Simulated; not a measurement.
# A two-dimensional sheet of TaO₂ of the 1H type: a line through an energy map

How does the energy of a two-dimensional sheet of TaO₂ of the 1H type (3 atoms in the cell) vary with thickness: height of O2 above O3, all heights scaled alike, at lattice constant a of the sheet (both vectors scaled alike) = 3.026 Å?

Program: an electronic-structure code. Level of theory: DFT PBE+D3(BJ), scalar-relativistic, plane waves, PAW. These are calculated values, not measurements.

17 further runs of the same task are left out: 17 set aside as unsound or not needed.

## (1) The system as given

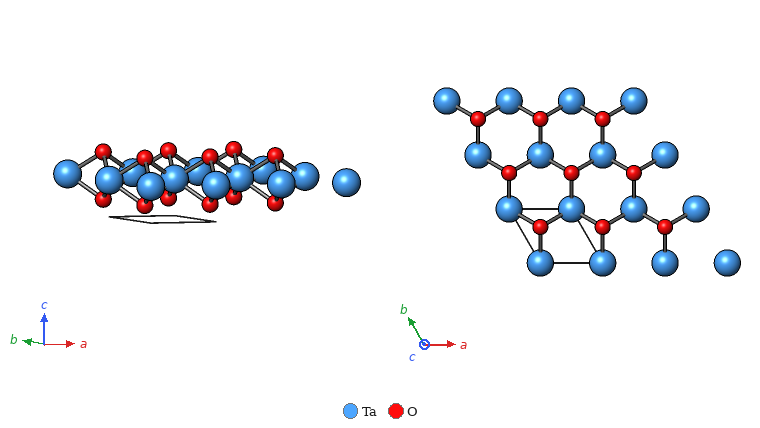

Start, viewed from the side (left, normal up) and from above (right); tantalum blue, oxygen red; 3×3 surface cells (two deep in side views), with atoms on the cell's edges repeated; the outline under the slab is one cell, and the vacuum is left out.

As a file:

```cif
data_structure
_symmetry_space_group_name_H-M 'P 1'
_symmetry_Int_Tables_number 1
_cell_length_a 3.0260
_cell_length_b 3.0260
_cell_length_c 32.0000
_cell_angle_alpha 90.000
_cell_angle_beta 90.000
_cell_angle_gamma 120.000
_cell_volume 253.76
loop_
_atom_site_label
_atom_site_type_symbol
_atom_site_fract_x
_atom_site_fract_y
_atom_site_fract_z
_atom_site_occupancy
Ta1 Ta 0.00000 0.00000 0.50000 1
O1 O 0.33333 0.66667 0.53409 1
O2 O 0.33333 0.66667 0.46591 1
```

This is the geometry of the first run shown, built on a cell relaxed beforehand with the same method.

## (2) What is varied

Atoms count from 1 in the order of the input.

The lattice constant and the thickness of a sheet are varied, nothing relaxed.

First coordinate, lattice constant a of the sheet (both vectors scaled alike): 7 values from 2.788 to 3.144 Å. Second coordinate, thickness: height of O2 above O3, all heights scaled alike: 7 values from 2.182 to 2.551 Å.

Nothing else is relaxed. Points are written as (first, second).

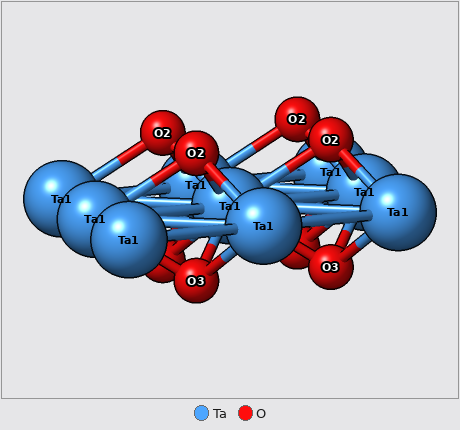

The geometry at (3.026 Å, 2.182 Å).

## (3) The run at (3.026 Å, 2.182 Å)

The sheet is isolated along c: the input cuts the Coulomb interaction between periodic copies.

Input file input.yaml:

```yaml
crystal:
  lattice:
    - [3.026, 0.0, 0.0]
    - [-1.513, 2.6205928719, 0.0]
    - [0.0, 0.0, 32.0]
  atoms:
    - { symbol: Ta, position: [0.0, 0.0, 0.5] }
    - { symbol: O, position: [0.3333333333, 0.6666666667, 0.53409375] }
    - { symbol: O, position: [0.3333333333, 0.6666666667, 0.46590625] }
  periodic: [true, true, false]
basis:
  ecutwfc: 420
kpoints:
  mp_grid: { grid: [18, 18, 1] }
hamiltonian:
  xc: pbe
  dispersion: d3bj
scf:
  occupations: { method: gaussian, width: 0.1 }
output:
  forces: true
  stress: true
  eigenvalues: true
```

Launch:

```bash
$ dft run input.yaml --threads 1 --pin off --max-ram 3072MiB --backend cpu --events-out ev --progress --plain --runs-dir out
```

Output, shortened:

```text
Warning: RAYON_NUM_THREADS=1 ignored (pool sized by the plan → 1); use --threads N
[...]
Pseudopotentials: kind: paw
Pseudopotential: Ta, paw, valence charge 13, recommended cutoff 420 eV (normal), Ta.paw
Pseudopotential: O, paw, valence charge 6, recommended cutoff 420 eV (normal), O.paw
Functional definition: PBE
[...]
Crystal: 3 atoms, lattice volume = 253.757 Å³
Basis set: ecut = 420 eV, 4895 PW (Γ), exchange–correlation on 48×48×432 points (8 copies of the dense FFT grid, shifted against one another)
Bands: 17, of which v1, the nominal top of the filled ones, is band 13 counted from 1 (12 counted from 0)
Symmetry: 12 space group operations
Space group: P-6m2 (ITA 187), of the structure as read, at distance tolerance 6.3e-5 Å
k-points: 37 of 324 (time reversal used)
[...]
SCF iter   1: F=—  HF=-11069.257883 eV  |F-HF|=—  |Δ(HF+E_count)|=         —  Δρ=2.86e-3  dr2=1.29e-2  ethr=1.77e-3  ⟨swp⟩=11.5  Hψ=5406  notcnv=0
[...]
SCF iter   7: F=-11069.259146 eV  HF=-11069.259146 eV  |F-HF|=1.73e-7  |Δ(HF+E_count)|=   4.66e-7  Δρ=2.72e-6  dr2=9.02e-9  ethr=4.00e-10  ⟨swp⟩=14.4  Hψ=4408  notcnv=0
[...]
SCF converged after 7 iterations
Free energy (F): -11069.259146 eV
[...]
E sigma→0 (E₀):  -11069.254004 eV
Entropy (-TS):   -0.010284 eV (-3.428 meV/atom)
Fermi energy:    -6.311565 eV
[...]
--- Forces (eV/Å), atoms counted from 1 ---
  atom   1  Ta    -0.00000000    -0.00000000     0.00000000
  atom   2  O     -0.00000000    -0.00000000     2.55464013
  atom   3  O      0.00000000    -0.00000000    -2.55464013
[...]
--- 2D stress c σ (N/m, compression-positive) ---
       -2.534796       0.000000       0.000000
        0.000000      -2.534796       0.000000
        0.000000       0.000000       0.000000
  P = ½ c Tr σ = -2.5348 N/m
--- Band table (eV; the first three rows and the last of 37) ---
  k-point 0: bands = ["-75.0174", "-41.7516", "-41.2064", "-41.2064", "-26.7194", "-24.1898", "-13.2336", "-12.1223", "-12.1223", "-10.4655", "-10.4655", "-8.3816", "-4.4082", "-3.2548", "-2.0759", "-2.0759", "-2.0655"]
[...]
```

Wall time 8.6 s (1 thread of Intel Xeon 6975P-C (Granite Rapids), shared host); peak memory 0.54 GiB.

Read from this run: work function 6.31 eV.

## (4) Point (3.026 Å, 2.243 Å)

Changes to input.yaml since step 3:

```diff
@@ -7,4 +7,4 @@
     - { symbol: Ta, position: [0.0, 0.0, 0.5] }
-    - { symbol: O, position: [0.3333333333, 0.6666666667, 0.53409375] }
-    - { symbol: O, position: [0.3333333333, 0.6666666667, 0.46590625] }
+    - { symbol: O, position: [0.3333333333, 0.6666666667, 0.535046875] }
+    - { symbol: O, position: [0.3333333333, 0.6666666667, 0.464953125] }
   periodic: [true, true, false]
```

Launch:

```bash
$ dft run input.yaml --threads 1 --pin off --max-ram 3072MiB --backend cpu --events-out ev --progress --plain --runs-dir out
```

Output, shortened:

```text
[...]
SCF converged after 7 iterations
Free energy (F): -11069.381289 eV
[...]
E sigma→0 (E₀):  -11069.375469 eV
Entropy (-TS):   -0.011639 eV (-3.880 meV/atom)
Fermi energy:    -6.462643 eV
[...]
--- Forces (eV/Å), atoms counted from 1 ---
  atom   1  Ta     0.00000000    -0.00000000     0.00000000
  atom   2  O      0.00000000    -0.00000000     1.47072616
  atom   3  O     -0.00000000    -0.00000000    -1.47072616
[...]
--- 2D stress c σ (N/m, compression-positive) ---
       -3.808618      -0.000000       0.000000
        0.000000      -3.808618       0.000000
        0.000000       0.000000       0.000000
  P = ½ c Tr σ = -3.8086 N/m
--- Band table (eV; the first three rows and the last of 37) ---
  k-point 0: bands = ["-75.1417", "-41.8512", "-41.3130", "-41.3130", "-26.6084", "-24.2992", "-13.2351", "-11.9690", "-11.9690", "-10.4300", "-10.4300", "-8.5686", "-4.5731", "-3.4054", "-2.4087", "-2.4087", "-2.2130"]
[...]
```

It took 7.8 s on 1 thread of Intel Xeon 6975P-C (Granite Rapids), shared host; peak memory 0.54 GiB.

From the log: work function 6.46 eV.

## (5) The run at (3.026 Å, 2.305 Å)

Input file input.yaml:

```yaml
crystal:
  lattice:
    - [3.026, 0.0, 0.0]
    - [-1.513, 2.6205928719, 0.0]
    - [0.0, 0.0, 32.0]
  atoms:
    - { symbol: Ta, position: [0.0, 0.0, 0.5] }
    - { symbol: O, position: [0.3333333333, 0.6666666667, 0.536015625] }
    - { symbol: O, position: [0.3333333333, 0.6666666667, 0.463984375] }
  periodic: [true, true, false]
basis:
  ecutwfc: 420
kpoints:
  mp_grid: { grid: [18, 18, 1] }
hamiltonian:
  xc: pbe
  dispersion: d3bj
scf:
  occupations: { method: gaussian, width: 0.1 }
output:
  forces: true
  stress: true
  eigenvalues: true
  write_density: true
  write_potential: true
  elf: true
  volumetric_format: npy
```

Launch:

```bash
$ dft run input.yaml --threads 1 --pin off --max-ram 3072MiB --backend cpu --events-out ev --progress --plain --runs-dir out
```

Output, shortened:

```text
[...]
WARN: The output density's exchange-correlation potential varies sharply where the density is thin. Do not read a vacuum level from v_tot or v_xc, or from such a field of the output density. On a cell that repeats whose density bears no net charge and no dipole along the vacuum's axis use [...]
SCF converged after 7 iterations
Free energy (F): -11069.441473 eV
[...]
E sigma→0 (E₀):  -11069.434742 eV
Entropy (-TS):   -0.013463 eV (-4.488 meV/atom)
Fermi energy:    -6.618318 eV
[...]
--- Forces (eV/Å), atoms counted from 1 ---
  atom   1  Ta     0.00000000    -0.00000000     0.00000000
  atom   2  O     -0.00000000    -0.00000000     0.48976511
  atom   3  O     -0.00000000    -0.00000000    -0.48976511
[...]
--- 2D stress c σ (N/m, compression-positive) ---
       -4.966760       0.000000       0.000000
        0.000000      -4.966760       0.000000
        0.000000       0.000000       0.000000
  P = ½ c Tr σ = -4.9668 N/m
--- Band table (eV; the first three rows and the last of 37) ---
  k-point 0: bands = ["-75.2711", "-41.9543", "-41.4262", "-41.4262", "-26.5080", "-24.4003", "-13.2441", "-11.8214", "-11.8214", "-10.3891", "-10.3891", "-8.7415", "-4.7650", "-3.5462", "-2.7469", "-2.7469", "-2.3549"]
[...]
```

Wall time 13 s (1 thread of Intel Xeon 6975P-C (Granite Rapids), shared host); peak memory 0.53 GiB.

From the log: work function 6.62 eV.

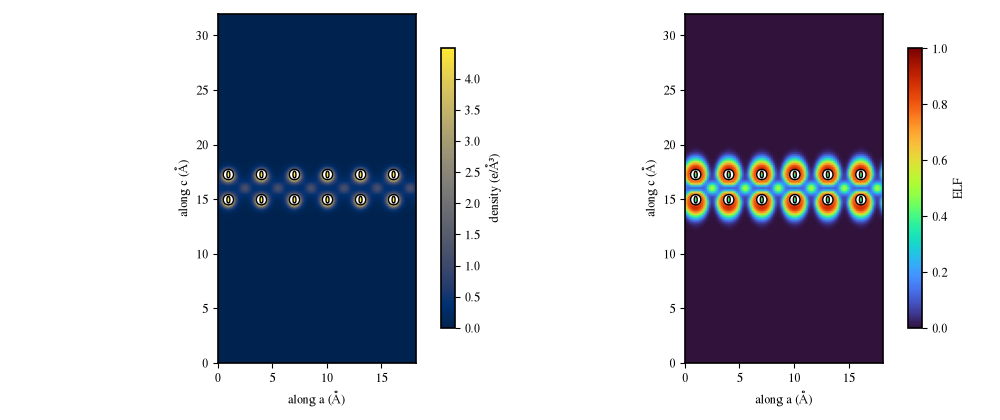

Density (left) and ELF (right) in a lattice plane of the grid's cell (edges 3.03 and 32.00 Å, at 0.667 of the third edge), which holds O. Only atoms in the plane are labelled; the density scale stops at 4.49 e/Å³. Both are smooth fields of the valence electrons: close to the nuclei they are not physical.

Outside the cores ELF peaks at 0.88 beside O, off the lines to its neighbours, 0.7 Å from O; 0.57 between the atoms, 1.6 Å from Ta.

## (6) The run at (3.026 Å, 2.366 Å)

Input file input.yaml:

```yaml
crystal:
  lattice:
    - [3.026, 0.0, 0.0]
    - [-1.513, 2.6205928719, 0.0]
    - [0.0, 0.0, 32.0]
  atoms:
    - { symbol: Ta, position: [0.0, 0.0, 0.5] }
    - { symbol: O, position: [0.3333333333, 0.6666666667, 0.53696875] }
    - { symbol: O, position: [0.3333333333, 0.6666666667, 0.46303125] }
  periodic: [true, true, false]
basis:
  ecutwfc: 420
kpoints:
  mp_grid: { grid: [18, 18, 1] }
hamiltonian:
  xc: pbe
  dispersion: d3bj
scf:
  occupations: { method: gaussian, width: 0.1 }
output:
  forces: true
  stress: true
  eigenvalues: true
```

Launch:

```bash
$ dft run input.yaml --threads 1 --pin off --max-ram 3072MiB --backend cpu --events-out ev --progress --plain --runs-dir out
```

Output, shortened:

```text
Warning: RAYON_NUM_THREADS=1 ignored (pool sized by the plan → 1); use --threads N
[...]
[... 4 set-up lines as earlier in the session ...]
[...]
Crystal: 3 atoms, lattice volume = 253.757 Å³
Basis set: ecut = 420 eV, 4895 PW (Γ), exchange–correlation on 48×48×432 points (8 copies of the dense FFT grid, shifted against one another)
Bands: 17, of which v1, the nominal top of the filled ones, is band 13 counted from 1 (12 counted from 0)
[... 2 set-up lines as earlier in the session ...]
k-points: 37 of 324 (time reversal used)
[...]
SCF iter   1: F=—  HF=-11069.442501 eV  |F-HF|=—  |Δ(HF+E_count)|=         —  Δρ=2.56e-3  dr2=9.09e-3  ethr=1.77e-3  ⟨swp⟩=12.5  Hψ=5447  notcnv=0
[...]
SCF iter   8: F=-11069.444793 eV  HF=-11069.444792 eV  |F-HF|=1.38e-7  |Δ(HF+E_count)|=   2.52e-7  Δρ=1.72e-6  dr2=7.28e-9  ethr=4.00e-10  ⟨swp⟩=13.2  Hψ=4195  notcnv=0
[...]
SCF converged after 8 iterations
Free energy (F): -11069.444793 eV
[...]
E sigma→0 (E₀):  -11069.436586 eV
Entropy (-TS):   -0.016413 eV (-5.471 meV/atom)
Fermi energy:    -6.772375 eV
[...]
--- Forces (eV/Å), atoms counted from 1 ---
  atom   1  Ta     0.00000000    -0.00000000     0.00000000
  atom   2  O      0.00000000    -0.00000000    -0.36179324
  atom   3  O      0.00000000    -0.00000000     0.36179324
[...]
--- 2D stress c σ (N/m, compression-positive) ---
       -5.994401       0.000000       0.000000
       -0.000000      -5.994401       0.000000
        0.000000       0.000000       0.000000
  P = ½ c Tr σ = -5.9944 N/m
--- Band table (eV; the first three rows and the last of 37) ---
  k-point 0: bands = ["-75.4033", "-42.0581", "-41.5450", "-41.5450", "-26.4213", "-24.4917", "-13.2615", "-11.6858", "-11.6858", "-10.3462", "-10.3462", "-8.8978", "-4.9771", "-3.6735", "-3.0719", "-3.0719", "-2.4982"]
[...]
```

Wall time 7.9 s (1 thread of Intel Xeon 6975P-C (Granite Rapids), shared host); peak memory 0.53 GiB.

Read from this run: work function 6.77 eV.

## (7) Grid point (3.026 Å, 2.428 Å)

Changes to input.yaml since step 6:

```diff
@@ -7,4 +7,4 @@
     - { symbol: Ta, position: [0.0, 0.0, 0.5] }
-    - { symbol: O, position: [0.3333333333, 0.6666666667, 0.53696875] }
-    - { symbol: O, position: [0.3333333333, 0.6666666667, 0.46303125] }
+    - { symbol: O, position: [0.3333333333, 0.6666666667, 0.5379375] }
+    - { symbol: O, position: [0.3333333333, 0.6666666667, 0.4620625] }
   periodic: [true, true, false]
```

Launch:

```bash
$ dft run input.yaml --threads 1 --pin off --max-ram 3072MiB --backend cpu --events-out ev --progress --plain --runs-dir out
```

Output, shortened:

```text
Warning: RAYON_NUM_THREADS=1 ignored (pool sized by the plan → 1); use --threads N
[...]
[... 4 set-up lines as earlier in the session ...]
[...]
Crystal: 3 atoms, lattice volume = 253.757 Å³
Basis set: ecut = 420 eV, 4895 PW (Γ), exchange–correlation on 48×48×432 points (8 copies of the dense FFT grid, shifted against one another)
Bands: 17, of which v1, the nominal top of the filled ones, is band 13 counted from 1 (12 counted from 0)
[... 2 set-up lines as earlier in the session ...]
k-points: 37 of 324 (time reversal used)
[...]
SCF iter   1: F=—  HF=-11069.396124 eV  |F-HF|=—  |Δ(HF+E_count)|=         —  Δρ=2.50e-3  dr2=9.72e-3  ethr=1.77e-3  ⟨swp⟩=13.3  Hψ=5514  notcnv=0
[...]
SCF iter   8: F=-11069.398547 eV  HF=-11069.398547 eV  |F-HF|=1.75e-7  |Δ(HF+E_count)|=   3.86e-7  Δρ=2.64e-6  dr2=2.21e-8  ethr=4.00e-10  ⟨swp⟩=13.2  Hψ=4179  notcnv=0
[...]
SCF converged after 8 iterations
Free energy (F): -11069.398547 eV
[...]
E sigma→0 (E₀):  -11069.388486 eV
Entropy (-TS):   -0.020122 eV (-6.707 meV/atom)
Fermi energy:    -6.929485 eV
[...]
--- Forces (eV/Å), atoms counted from 1 ---
  atom   1  Ta     0.00000000    -0.00000000     0.00000000
  atom   2  O     -0.00000000    -0.00000000    -1.11206809
  atom   3  O     -0.00000000    -0.00000000     1.11206809
[...]
--- 2D stress c σ (N/m, compression-positive) ---
       -6.962674      -0.000000       0.000000
        0.000000      -6.962674       0.000000
        0.000000       0.000000       0.000000
  P = ½ c Tr σ = -6.9627 N/m
--- Band table (eV; the first three rows and the last of 37) ---
  k-point 0: bands = ["-75.5463", "-42.1670", "-41.6781", "-41.6781", "-26.3464", "-24.5795", "-13.2907", "-11.5608", "-11.5608", "-10.3030", "-10.3030", "-9.0465", "-5.2148", "-3.7951", "-3.3988", "-3.3988", "-2.6502"]
[...]
```

Run time: 8.8 s. Hardware: 1 thread of Intel Xeon 6975P-C (Granite Rapids), shared host; peak memory 0.54 GiB.

From the log: work function 6.93 eV.

## (8) Point (3.026 Å, 2.551 Å)

Changes to input.yaml since step 7:

```diff
@@ -7,4 +7,4 @@
     - { symbol: Ta, position: [0.0, 0.0, 0.5] }
-    - { symbol: O, position: [0.3333333333, 0.6666666667, 0.5379375] }
-    - { symbol: O, position: [0.3333333333, 0.6666666667, 0.4620625] }
+    - { symbol: O, position: [0.3333333333, 0.6666666667, 0.539859375] }
+    - { symbol: O, position: [0.3333333333, 0.6666666667, 0.460140625] }
   periodic: [true, true, false]
```

Launch:

```bash
$ dft run input.yaml --threads 1 --pin off --max-ram 3072MiB --backend cpu --events-out ev --progress --plain --runs-dir out
```

Output, shortened:

```text
Warning: RAYON_NUM_THREADS=1 ignored (pool sized by the plan → 1); use --threads N
[...]
[... 4 set-up lines as earlier in the session ...]
[...]
Crystal: 3 atoms, lattice volume = 253.757 Å³
Basis set: ecut = 420 eV, 4895 PW (Γ), exchange–correlation on 48×48×432 points (8 copies of the dense FFT grid, shifted against one another)
Bands: 17, of which v1, the nominal top of the filled ones, is band 13 counted from 1 (12 counted from 0)
[... 2 set-up lines as earlier in the session ...]
k-points: 37 of 324 (time reversal used)
[...]
SCF iter   1: F=—  HF=-11069.179975 eV  |F-HF|=—  |Δ(HF+E_count)|=         —  Δρ=2.45e-3  dr2=1.27e-2  ethr=1.77e-3  ⟨swp⟩=13.5  Hψ=5506  notcnv=0
[...]
SCF iter   7: F=-11069.182418 eV  HF=-11069.182417 eV  |F-HF|=7.14e-7  |Δ(HF+E_count)|=   5.63e-7  Δρ=5.71e-6  dr2=7.26e-8  ethr=4.00e-10  ⟨swp⟩=11.4  Hψ=4829  notcnv=0
[...]
SCF converged after 7 iterations
Free energy (F): -11069.182418 eV
[...]
E sigma→0 (E₀):  -11069.171435 eV
Entropy (-TS):   -0.021966 eV (-7.322 meV/atom)
Fermi energy:    -7.233150 eV
[...]
--- Forces (eV/Å), atoms counted from 1 ---
  atom   1  Ta     0.00000000    -0.00000000     0.00000000
  atom   2  O     -0.00000000    -0.00000000    -2.36188715
  atom   3  O     -0.00000000    -0.00000000     2.36188715
[...]
--- 2D stress c σ (N/m, compression-positive) ---
       -8.593059      -0.000000       0.000000
        0.000000      -8.593059       0.000000
        0.000000       0.000000       0.000000
  P = ½ c Tr σ = -8.5931 N/m
--- Band table (eV; the first three rows and the last of 37) ---
  k-point 0: bands = ["-75.8344", "-42.3843", "-41.9519", "-41.9519", "-26.2157", "-24.7277", "-13.3680", "-11.3307", "-11.3307", "-10.2075", "-10.2075", "-9.3065", "-5.7163", "-4.0161", "-4.0161", "-4.0113", "-2.9544"]
[...]
```

Run time: 8.6 s. Hardware: 1 thread of Intel Xeon 6975P-C (Granite Rapids), shared host; peak memory 0.53 GiB.

Read from this run: work function 7.23 eV.

## (9) The line in numbers

```
thickness: height of O2 above O3, all heights scaled alike (Å)  step  energy (meV/atom)  slope (meV/atom per Å)  work function of the top face (eV)
                                                         2.182     3                 62                    −852                                6.31
                                                         2.243     4                 21                    −490                                6.46
                                                         2.305     5                1.1                    −163                                6.62
                                                         2.366     6                  0                     121                                6.77
                                                         2.428     7                 15                     371                                6.93
                                                         2.489     –                 45                     587                                7.08
                                                         2.551     8                 87                     787                                7.23
```

Energies count from the lowest point of the line. Rows without a step come from runs not printed here or follow by symmetry. Slopes come from the forces (and the stress, where the cell changes), not from differences of energies.

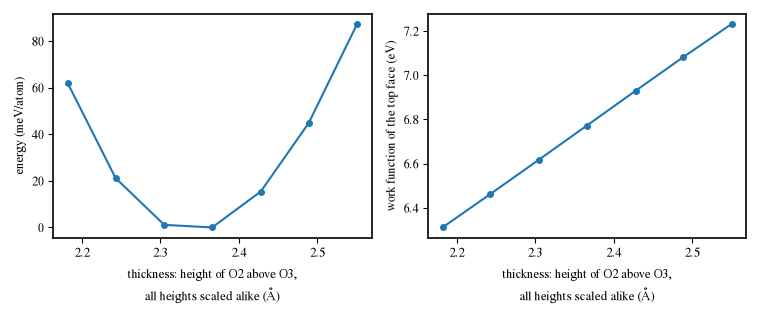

Energy and work function of the top face along the line.

In words: Along the line the energy is lowest at 2.366 Å. A fit to energies and slopes at the lowest point and its two neighbours puts the minimum at 2.3391 Å, with a curvature of about 4600 meV/atom per Å². The highest point computed, at 2.551 Å, lies 87 meV/atom above the lowest. This is one cut through a surface in two coordinates; the map's lowest point lies off it. Spin-orbit coupling is left out for Ta. The final runs have no spin polarisation, so no magnetic state was tried and one may lie lower.
